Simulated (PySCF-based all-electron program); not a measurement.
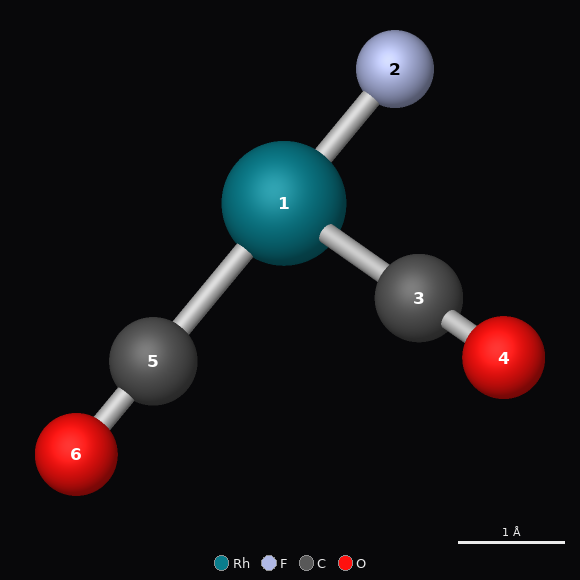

Source: calculation with PySCF-based all-electron program.

Orthographic view with a scale bar. Charge 0, singlet. Geometry: a fixed input geometry, not necessarily a minimum.

Reconstruct the coordinates (Å) as seen: x to the right, y up, z towards the viewer, origin at the mean of the atomic positions.

```xyz
6
C2FO2Rh
Rh  -0.20   0.82  -0.49
F    0.85   2.09  -0.70
C    1.07  -0.07   0.47
O    1.87  -0.63   1.08
C   -1.43  -0.67  -0.25
O   -2.16  -1.55  -0.10
```
